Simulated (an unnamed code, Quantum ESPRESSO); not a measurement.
# honeycomb InP, 1 layer in an electric field, part 4 of 6

How does honeycomb InP, 1 layer respond to a gate-like field without added charge?

Quantum ESPRESSO 7.5; plane-wave DFT, RPBE, GBRV ultrasoft pseudopotentials made under PBE; geometry and cross-check by the unnamed code with PAW datasets.

So far. Step 6 (Ground state: field 0.1 V/Å): The dipole goes from 0.0903 to 0.1178 e Å, 0.2744 e Å per V/Å. Step 7 (Electrostatic potential): The slope in the vacuum is 0.100 eV/Å for an applied 0.10 V/Å, as it should be.

**8. Self-consistent run: field 0.2 V/Å**

f2.in

```
&control
  prefix = 'f2'
  outdir = './out'
  pseudo_dir = './pseudo'
  calculation = 'scf'
  tprnfor = .true.
  tefield = .true.
  dipfield = .true.
/
&system
  ibrav = 0
  nat = 2
  ntyp = 2
  ecutwfc = 40
  ecutrho = 200
  input_dft = 'rpbe'
  occupations = 'smearing'
  smearing = 'fd'
  degauss = 0.004
  edir = 3
  emaxpos = 0.97
  eopreg = 0.04
  eamp = 0.00388938
/
&electrons
  conv_thr = 1e-09
  mixing_beta = 0.4
  electron_maxstep = 120
  mixing_mode = 'plain'
  startingpot = 'file'
/
ATOMIC_SPECIES
  P   30.9738  p_pbe_v1.5.uspp.F.UPF
  In  114.8180  in_pbe_v1.4.uspp.F.UPF
CELL_PARAMETERS angstrom
  4.22032262281796 0.00000000000000 -0.00000000000000
  -2.11016131140898 3.65490660352653 -0.00000000000000
  -0.00000000000000 -0.00000000000000 17.50000000000000
ATOMIC_POSITIONS crystal
  P   0.666666666667 0.333333333333 0.485775125302
  In  0.333333333333 0.666666666667 0.514224874698
K_POINTS automatic
  6 6 1 0 0 0
```

Started as:

```sh
$ cp -r out/f0.save out/f2.save
$ OMP_NUM_THREADS=1 mpirun -n 2 pw.x -nk 2 -in f2.in > f2.out
```

Log:

```text
[banner, memory and clock lines left out]
Program PWSCF v.7.5 starts
[...]
number of electrons       =        18.00
     number of Kohn-Sham states=           13
     kinetic-energy cutoff     =      40.0000  Ry
     charge density cutoff     =     200.0000  Ry
[...]
number of k points=    20  Fermi-Dirac smearing, width (Ry)=  0.0040
[...]
Dense  grid:    86843 G-vectors     FFT dimensions: (  36,  36, 150)
[...]
The initial density is read from file :
[...]
negative rho (up, down):  2.147E-04 0.000E+00
[...]
Starting wfcs are   13 randomized atomic wfcs
[...]
negative rho (up, down):  2.144E-04 0.000E+00
[...]
estimated scf accuracy    <       0.00624064 Ry
[...]
negative rho (up, down):  2.136E-04 0.000E+00
[...]
estimated scf accuracy    <       0.00477745 Ry
[...]
negative rho (up, down):  2.144E-04 0.000E+00
[...]
estimated scf accuracy    <       0.00001649 Ry
[...]
negative rho (up, down):  2.151E-04 0.000E+00
[...]
estimated scf accuracy    <       0.00000370 Ry
[...]
negative rho (up, down):  2.153E-04 0.000E+00
[...]
estimated scf accuracy    <       0.00000007 Ry
[...]
negative rho (up, down):  2.154E-04 0.000E+00
[...]
estimated scf accuracy    <       0.00000001 Ry
[...]
negative rho (up, down):  2.154E-04 0.000E+00
[...]
estimated scf accuracy    <          2.3E-09 Ry
[...]
negative rho (up, down):  2.154E-04 0.000E+00
[...]
Computed dipole along edir(3) :
        Dipole                0.2742 Ry au,          0.6970 Debye
        Dipole field          0.0019 Ry au,
        E field amplitude [Ha a.u.]:  3.8894E-03
        Potential amp.        0.1268 Ry
        Total length         31.7474 bohr
[...]
the Fermi energy is    -2.2429 ev
!    total energy              =    -149.06697871 Ry
     estimated scf accuracy    <          4.4E-11 Ry
     smearing contrib. (-TS)   =      -0.00000022 Ry
     internal energy E=F+TS    =    -149.06697849 Ry
[...]
one-electron contribution =    -370.33962341 Ry
     hartree contribution      =     191.12189700 Ry
     xc contribution           =     -43.74376750 Ry
     ewald contribution        =      73.89612977 Ry
     electric field correction =      -0.00161435 Ry
     convergence has been achieved in   8 iterations
     negative rho (up, down):  2.154E-04 0.000E+00
[...]
Total force =     0.003778     Total SCF correction =     0.000031
[...]
```

Read from the output:

| Quantity | Value |
| --- | --- |
| free energy | -2028.1596 eV |
| Fermi energy | -2.243 eV |
| dipole along the normal | 0.1451 e·Å |
| valence top, on the run's zero | -2.832 eV |
| conduction bottom, on the run's zero | -1.695 eV |
| gap by band count | 1.137 eV |

The dipole goes from 0.0903 to 0.1451 e Å, 0.2739 e Å per V/Å.

**9. Electrostatic potential**

f2.pot.in

```
&inputpp
  prefix = 'f2'
  outdir = './out'
  filplot = 'f2.pot.dat'
  plot_num = 11
/
```

Started as:

```sh
$ OMP_NUM_THREADS=1 mpirun -n 2 pp.x -in f2.pot.in > f2.pot.out
```

Read from the output:

| Quantity | Value |
| --- | --- |
| slope of the potential above | 0.2001 eV/Å |
| upper vacuum line continued to the top atoms, over the valence top | 4.234 eV |
| slope of the potential below | 0.1999 eV/Å |
| lower vacuum line continued to the bottom atoms, over the valence top | 5.837 eV |

The slope in the vacuum is 0.200 eV/Å for an applied 0.20 V/Å, as it should be.

**10. Bands along a path: field 0.2 V/Å**

f2.bands.in

```
&control
  prefix = 'f2.bands'
  outdir = './out'
  pseudo_dir = './pseudo'
  calculation = 'bands'
  tefield = .true.
  dipfield = .true.
/
&system
  ibrav = 0
  nat = 2
  ntyp = 2
  ecutwfc = 40
  ecutrho = 200
  input_dft = 'rpbe'
  occupations = 'smearing'
  smearing = 'fd'
  degauss = 0.004
  edir = 3
  emaxpos = 0.97
  eopreg = 0.04
  eamp = 0.00388938
  nbnd = 15
/
&electrons
  conv_thr = 1e-07
  mixing_beta = 0.4
  electron_maxstep = 120
  mixing_mode = 'local-TF'
/
ATOMIC_SPECIES
  P   30.9738  p_pbe_v1.5.uspp.F.UPF
  In  114.8180  in_pbe_v1.4.uspp.F.UPF
CELL_PARAMETERS angstrom
  4.22032262281796 0.00000000000000 -0.00000000000000
  -2.11016131140898 3.65490660352653 -0.00000000000000
  -0.00000000000000 -0.00000000000000 17.50000000000000
ATOMIC_POSITIONS crystal
  P   0.666666666667 0.333333333333 0.485775125302
  In  0.333333333333 0.666666666667 0.514224874698
K_POINTS crystal_b
4
  0.0000000000 0.0000000000 0.0000000000 14
  0.5000000000 0.0000000000 0.0000000000 14
  0.3333333333 0.3333333333 0.0000000000 14
  0.0000000000 0.0000000000 0.0000000000 1
```

Started as:

```sh
$ cp -r out/f2.save out/f2.bands.save
$ cp out/f2.xml out/f2.bands.xml
$ OMP_NUM_THREADS=1 mpirun -n 2 pw.x -nk 2 -in f2.bands.in > f2.bands.out
```

Log:

```text
[banner, memory and clock lines left out]
Program PWSCF v.7.5 starts
[citation notice left out]

[...]
bravais-lattice index     =            0
     lattice parameter (alat)  =       7.9753  a.u.
     unit-cell volume          =    1821.6150 (a.u.)^3
     number of atoms/cell      =            2
     number of atomic types    =            2
     number of electrons       =        18.00
     number of Kohn-Sham states=           15
     kinetic-energy cutoff     =      40.0000  Ry
     charge density cutoff     =     200.0000  Ry
     Exchange-correlation= RPBE
                           (   1   4  44   4   0   0   0)

[...]
PseudoPot. # 1 for P  read from file:
     ./pseudo/p_pbe_v1.5.uspp.F.UPF
     Pseudo is Ultrasoft + core correction, Zval =  5.0
     Generated by new atomic code, or converted to UPF format
     Using radial grid of  903 points,  6 beta functions with:
                l(1) =   0
                l(2) =   0
                l(3) =   1
                l(4) =   1
                l(5) =   2
                l(6) =   2
     Q(r) pseudized with  8 coefficients,  rinner =    1.300   1.300   1.300
                                                       1.300   1.300

     PseudoPot. # 2 for In read from file:
     ./pseudo/in_pbe_v1.4.uspp.F.UPF
     Pseudo is Ultrasoft + core correction, Zval = 13.0
     Generated by new atomic code, or converted to UPF format
     Using radial grid of  889 points,  6 beta functions with:
                l(1) =   0
                l(2) =   0
                l(3) =   1
                l(4) =   1
                l(5) =   2
                l(6) =   2
     Q(r) pseudized with  6 coefficients,  rinner =    1.400   1.400   1.400
                                                       1.400   1.400

     atomic species   valence    mass     pseudopotential
     P                 5.00    30.97380     P ( 1.00)
     In               13.00   114.81800     In( 1.00)

     No symmetry found

[...]
number of k points=    43  Fermi-Dirac smearing, width (Ry)=  0.0040
[...]
Dense  grid:    86843 G-vectors     FFT dimensions: (  36,  36, 150)

     Smooth grid:    62119 G-vectors     FFT dimensions: (  36,  36, 135)

     The potential is recalculated from file :
     ./out/f2.bands.save/charge-density

     negative rho (up, down):  2.154E-04 0.000E+00

     Adding external electric field

     Computed dipole along edir(3) :
        Dipole                0.2742 Ry au,          0.6970 Debye
        Dipole field          0.0019 Ry au,

        E field amplitude [Ha a.u.]:  3.8894E-03
        Potential amp.        0.1268 Ry
        Total length         31.7474 bohr

     Starting wfcs are   13 randomized atomic wfcs +    2 random wfcs

     Band Structure Calculation
     Davidson diagonalization with overlap

     ethr =  5.56E-10,  avg # of iterations = 66.5

     End of band structure calculation

          k = 0.0000 0.0000 0.0000 (  7687 PWs)   bands (ev):

   -16.9602 -16.8222 -16.8222 -16.7314 -16.7314 -12.8611  -4.7333  -3.0145
    -3.0145  -1.6947   0.8222   1.6832   2.1848   2.1848   2.2939

          k = 0.0357 0.0206 0.0000 (  7663 PWs)   bands (ev):

   -16.9596 -16.8226 -16.8215 -16.7316 -16.7311 -12.8503  -4.7335  -3.1638
    -3.0368  -1.5541   0.8367   1.6935   2.1605   2.2276   2.3109

[...]
```

Band numbers count within the set of bands kept for display. Electronic bands along the path, in eV, zero at the highest filled level of the SCF mesh; v1 is the highest filled band, c1 the lowest empty one:

```csv
point,v3,v2,v1,c1,c2,c3,c4
Γ,-1.90,-0.18,-0.18,1.14,3.65,4.52,5.02
M,-5.08,-1.47,-0.34,2.08,2.92,6.24,6.73
K,-5.08,-2.79,0.00,2.23,5.44,5.55,6.87
Γ,-1.90,-0.18,-0.18,1.14,3.65,4.52,5.02
```

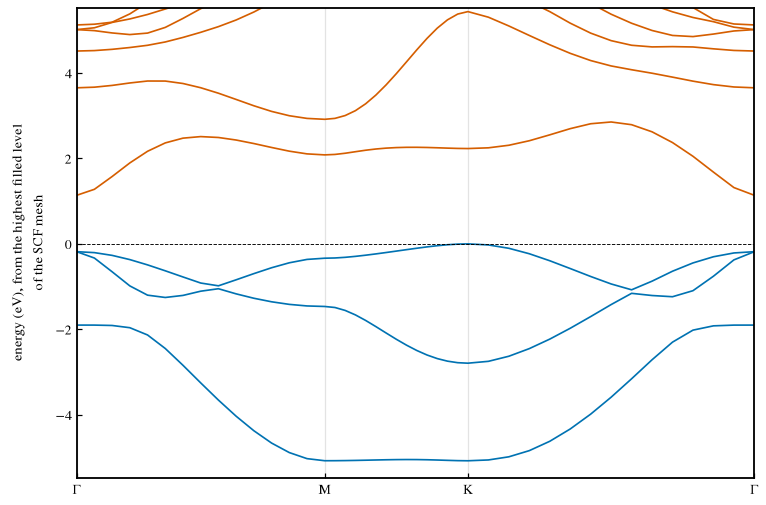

Electronic bands along the path; lines of filled and empty bands in two colours.

Upper empty bands that drop with the field can be states of the vacuum, held by the sawtooth; they depend on the cell's width.

Along this path the valence top lies at K and the conduction bottom at Γ.

**11. Ground state: field -0.2 V/Å**

f3.in is the input of step 8 with these lines changed:

```diff
@@ -1,3 +1,3 @@
 &control
-  prefix = 'f2'
+  prefix = 'f3'
   outdir = './out'
@@ -22,3 +22,3 @@
   eopreg = 0.04
-  eamp = 0.00388938
+  eamp = -0.00388938
 /
```

Started as:

```sh
$ cp -r out/f0.save out/f3.save
$ OMP_NUM_THREADS=1 mpirun -n 2 pw.x -nk 2 -in f3.in > f3.out
```

Log:

```text
[banner, memory and clock lines left out]
Program PWSCF v.7.5 starts
[...]
number of electrons       =        18.00
     number of Kohn-Sham states=           13
     kinetic-energy cutoff     =      40.0000  Ry
     charge density cutoff     =     200.0000  Ry
[...]
number of k points=    20  Fermi-Dirac smearing, width (Ry)=  0.0040
[...]
Dense  grid:    86843 G-vectors     FFT dimensions: (  36,  36, 150)
[...]
The initial density is read from file :
[...]
negative rho (up, down):  2.147E-04 0.000E+00
[...]
Starting wfcs are   13 randomized atomic wfcs
[...]
negative rho (up, down):  2.107E-04 0.000E+00
[...]
estimated scf accuracy    <       0.00661503 Ry
[...]
negative rho (up, down):  2.124E-04 0.000E+00
[...]
estimated scf accuracy    <       0.00536070 Ry
[...]
negative rho (up, down):  2.119E-04 0.000E+00
[...]
estimated scf accuracy    <       0.00002102 Ry
[...]
negative rho (up, down):  2.119E-04 0.000E+00
[...]
estimated scf accuracy    <       0.00000610 Ry
[...]
negative rho (up, down):  2.121E-04 0.000E+00
[...]
estimated scf accuracy    <       0.00000024 Ry
[...]
negative rho (up, down):  2.122E-04 0.000E+00
[...]
estimated scf accuracy    <       0.00000001 Ry
[...]
negative rho (up, down):  2.122E-04 0.000E+00
[...]
estimated scf accuracy    <          1.3E-09 Ry
[...]
negative rho (up, down):  2.122E-04 0.000E+00
[...]
Computed dipole along edir(3) :
        Dipole                0.0666 Ry au,          0.1693 Debye
        Dipole field          0.0005 Ry au,
        E field amplitude [Ha a.u.]: -3.8894E-03
        Potential amp.       -0.2761 Ry
        Total length         31.7474 bohr
[...]
the Fermi energy is    -2.3138 ev
!    total energy              =    -149.06432404 Ry
     estimated scf accuracy    <          4.6E-10 Ry
     smearing contrib. (-TS)   =      -0.00000020 Ry
     internal energy E=F+TS    =    -149.06432384 Ry
[...]
one-electron contribution =    -370.35250651 Ry
     hartree contribution      =     191.13195559 Ry
     xc contribution           =     -43.74045135 Ry
     ewald contribution        =      73.89612977 Ry
     electric field correction =       0.00054866 Ry
     convergence has been achieved in   8 iterations
     negative rho (up, down):  2.122E-04 0.000E+00
[...]
Total force =     0.000226     Total SCF correction =     0.000137
[...]
```

This step gave:

| Item | Value |
| --- | --- |
| free energy | -2028.1234 eV |
| Fermi energy | -2.314 eV |
| dipole along the normal | 0.03525 e·Å |
| valence top, on the run's zero | -2.908 eV |
| conduction bottom, on the run's zero | -1.760 eV |
| gap by band count | 1.147 eV |

The dipole goes from 0.0903 to 0.0352 e Å, 0.2754 e Å per V/Å.

**12. Potential by pp.x**

f3.pot.in

```
&inputpp
  prefix = 'f3'
  outdir = './out'
  filplot = 'f3.pot.dat'
  plot_num = 11
/
```

Started as:

```sh
$ OMP_NUM_THREADS=1 mpirun -n 2 pp.x -in f3.pot.in > f3.pot.out
```

Numbers from this step:

| Quantity | Value |
| --- | --- |
| slope of the potential above | -0.1998 eV/Å |
| upper vacuum line continued to the top atoms, over the valence top | 4.804 eV |
| slope of the potential below | -0.2000 eV/Å |
| lower vacuum line continued to the bottom atoms, over the valence top | 5.318 eV |

The slope in the vacuum is -0.200 eV/Å for an applied -0.20 V/Å, as it should be.

Each curve counts from the valence top of its own run.

The runs together. Potential energy against z:

```csv
z (Å),potential at 0 V/Å (eV),potential at 0.1 V/Å (eV),potential at 0.2 V/Å (eV),potential at -0.2 V/Å (eV)
0.0,5.31,4.95,4.59,6.04
2.5,5.57,5.11,4.64,6.52
5.0,5.57,5.35,5.13,6.02
7.5,3.26,3.25,3.23,3.28
10.0,1.82,1.84,1.85,1.80
12.5,4.51,4.72,4.93,4.10
15.0,4.51,4.97,5.44,3.60
```

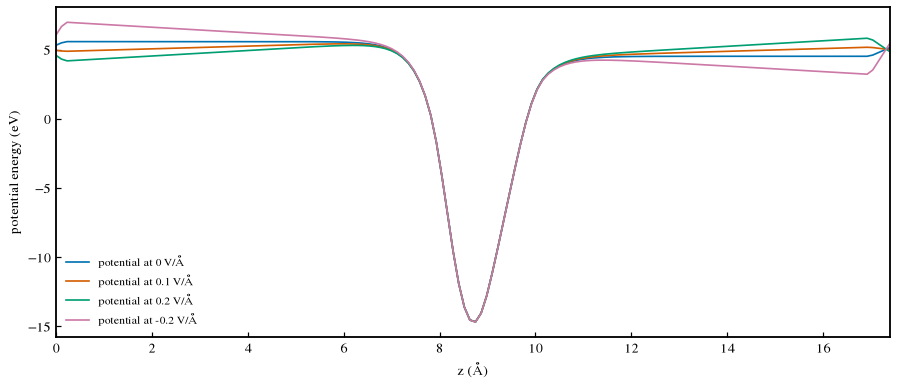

Potential energy against z.

**13. Band structure: field -0.2 V/Å**

f3.bands.in is the input of step 10 with these lines changed:

```diff
@@ -1,3 +1,3 @@
 &control
-  prefix = 'f2.bands'
+  prefix = 'f3.bands'
   outdir = './out'
@@ -21,3 +21,3 @@
   eopreg = 0.04
-  eamp = 0.00388938
+  eamp = -0.00388938
   nbnd = 15
```

Started as:

```sh
$ cp -r out/f3.save out/f3.bands.save
$ cp out/f3.xml out/f3.bands.xml
$ OMP_NUM_THREADS=1 mpirun -n 2 pw.x -nk 2 -in f3.bands.in > f3.bands.out
```

Log:

```text
[banner, memory and clock lines left out]
Program PWSCF v.7.5 starts
[citation notice left out]

[...]
bravais-lattice index     =            0
     lattice parameter (alat)  =       7.9753  a.u.
     unit-cell volume          =    1821.6150 (a.u.)^3
     number of atoms/cell      =            2
     number of atomic types    =            2
     number of electrons       =        18.00
     number of Kohn-Sham states=           15
     kinetic-energy cutoff     =      40.0000  Ry
     charge density cutoff     =     200.0000  Ry
     Exchange-correlation= RPBE
                           (   1   4  44   4   0   0   0)

[...]
PseudoPot. # 1 for P  read from file:
     ./pseudo/p_pbe_v1.5.uspp.F.UPF
     Pseudo is Ultrasoft + core correction, Zval =  5.0
     Generated by new atomic code, or converted to UPF format
     Using radial grid of  903 points,  6 beta functions with:
                l(1) =   0
                l(2) =   0
                l(3) =   1
                l(4) =   1
                l(5) =   2
                l(6) =   2
     Q(r) pseudized with  8 coefficients,  rinner =    1.300   1.300   1.300
                                                       1.300   1.300

     PseudoPot. # 2 for In read from file:
     ./pseudo/in_pbe_v1.4.uspp.F.UPF
     Pseudo is Ultrasoft + core correction, Zval = 13.0
     Generated by new atomic code, or converted to UPF format
     Using radial grid of  889 points,  6 beta functions with:
                l(1) =   0
                l(2) =   0
                l(3) =   1
                l(4) =   1
                l(5) =   2
                l(6) =   2
     Q(r) pseudized with  6 coefficients,  rinner =    1.400   1.400   1.400
                                                       1.400   1.400

     atomic species   valence    mass     pseudopotential
     P                 5.00    30.97380     P ( 1.00)
     In               13.00   114.81800     In( 1.00)

     No symmetry found

[...]
number of k points=    43  Fermi-Dirac smearing, width (Ry)=  0.0040
[...]
Dense  grid:    86843 G-vectors     FFT dimensions: (  36,  36, 150)

     Smooth grid:    62119 G-vectors     FFT dimensions: (  36,  36, 135)

     The potential is recalculated from file :
     ./out/f3.bands.save/charge-density

     negative rho (up, down):  2.122E-04 0.000E+00

     Adding external electric field

     Computed dipole along edir(3) :
        Dipole                0.0666 Ry au,          0.1693 Debye
        Dipole field          0.0005 Ry au,

        E field amplitude [Ha a.u.]: -3.8894E-03
        Potential amp.       -0.2761 Ry
        Total length         31.7474 bohr

     Starting wfcs are   13 randomized atomic wfcs +    2 random wfcs

     Band Structure Calculation
     Davidson diagonalization with overlap

     ethr =  5.56E-10,  avg # of iterations = 66.7

     End of band structure calculation

          k = 0.0000 0.0000 0.0000 (  7687 PWs)   bands (ev):

   -17.0418 -16.9038 -16.9038 -16.8126 -16.8126 -12.9462  -4.8438  -3.0984
    -3.0984  -1.7604   0.2584   1.3203   2.1011   2.1011   2.5023

          k = 0.0357 0.0206 0.0000 (  7663 PWs)   bands (ev):

   -17.0412 -16.9042 -16.9031 -16.8128 -16.8123 -12.9355  -4.8442  -3.2450
    -3.1207  -1.6233   0.2747   1.3325   2.0755   2.1437   2.5181

[...]
```

Band numbers count within the set of bands kept for display. Electronic bands along the path, in eV, zero at the highest filled level of the SCF mesh; v1 is the highest filled band, c1 the lowest empty one:

```csv
point,v3,v2,v1,c1,c2,c3,c4
Γ,-1.94,-0.19,-0.19,1.15,3.17,4.23,5.01
M,-5.09,-1.47,-0.34,2.04,2.89,5.78,6.31
K,-5.09,-2.80,0.00,2.16,5.43,5.47,6.54
Γ,-1.94,-0.19,-0.19,1.15,3.17,4.23,5.01
```

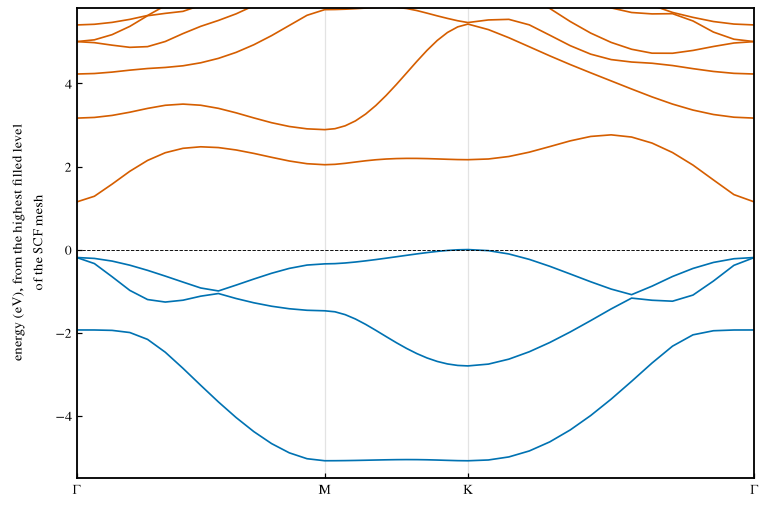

Electronic bands along the path; lines of filled and empty bands in two colours.

Upper empty bands that drop with the field can be states of the vacuum, held by the sawtooth; they depend on the cell's width.

Along this path the valence top lies at K and the conduction bottom at Γ.

**14. Valence density**

The density shows how far the electrons spill into the vacuum.

f0.rho.in

```
&inputpp
  prefix = 'f0'
  outdir = './out'
  filplot = 'f0.rho.dat'
  plot_num = 0
/
```

Started as:

```sh
$ OMP_NUM_THREADS=1 mpirun -n 2 pp.x -in f0.rho.in > f0.rho.out
```

Log:

```text
[banner, memory and clock lines left out]
Program POST-PROC v.7.5 starts

          URL

     ./out/f0.save/

     IMPORTANT: XC functional enforced from input :
     Exchange-correlation= RPBE
                           (   1   4  44   4   0   0   0)
     Any further DFT definition will be discarded
     Please, verify this is what you really want

     negative rho (up, down):  2.147E-04 0.000E+00

     Adding external electric field

     Computed dipole along edir(3) :
        Dipole                0.1707 Ry au,          0.4339 Debye
        Dipole field          0.0012 Ry au,

        Potential amp.       -0.0748 Ry
        Total length         31.7474 bohr

     Calling punch_plot, plot_num =   0
     Writing data to file  f0.rho.dat
     Message from routine chdens:
     namelist plot not found or invalid, exiting

Note: The following floating-point exceptions are signalling: IEEE_UNDERFLOW_FLAG
Note: The following floating-point exceptions are signalling: IEEE_UNDERFLOW_FLAG
```

Numbers from this step:

| Quantity | Value |
| --- | --- |
| electrons by integration | 18.00 e |

Mean over planes. Valence density, planar mean against z:

```csv
z (Å),"valence density, planar mean (e/Å³)"
4,6.5e-6
5,1.1e-4
6,0.00161
7,0.0243
8,0.227
9,0.905
10,0.0918
11,0.00687
12,5.9e-4
13,4.9e-5
```

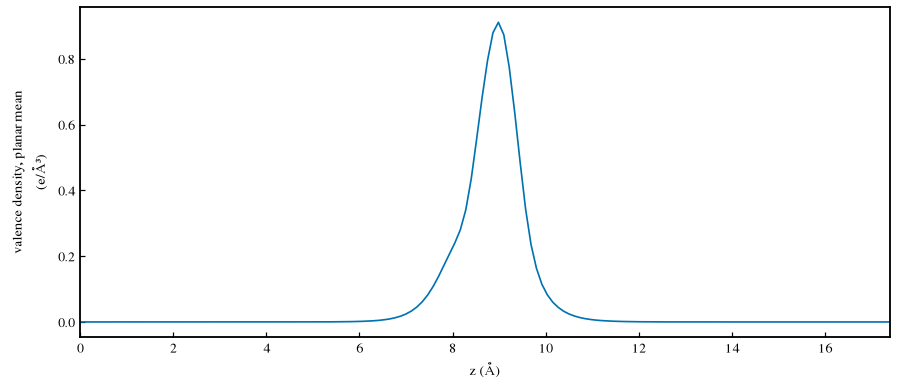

Valence density, planar mean against z.

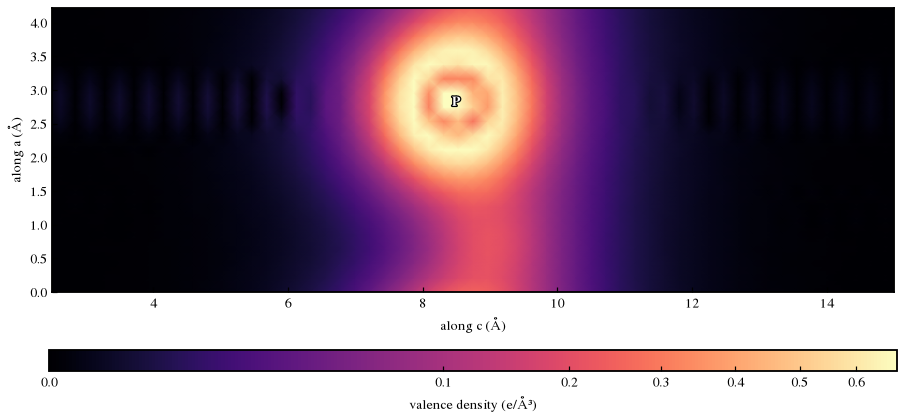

Valence density in the ca plane at fractional y = 0.333, with atoms of P within 0.2 Å of it. It is the smooth field of the valence electrons, not physical close to the nuclei. The colour scale is stretched toward low values. The far vacuum is left out of the map.

The density integrates to 18.000 electrons, as the 18 of the input ask.

**15. Density by pp.x**

f2.rho.in

```
&inputpp
  prefix = 'f2'
  outdir = './out'
  filplot = 'f2.rho.dat'
  plot_num = 0
/
```

Started as:

```sh
$ OMP_NUM_THREADS=1 mpirun -n 2 pp.x -in f2.rho.in > f2.rho.out
```

(Continued in part 5 of 6.)

[Logs are printed without paths, hosts, clocks, repeated set-up lines and the standing remarks that a program may print on its own settings, such as how far it seeks lower states.]

[Hosts, paths, dates, database ids (printed as entryN), source tags and the programs' standing remarks are cut or masked in the printed files.]

[Maps of the electrostatic potential energy from the unnamed code leave out the sawtooth potential of an applied field or a dipole correction, so their vacuum need not be flat; planar profiles and work functions include it.]
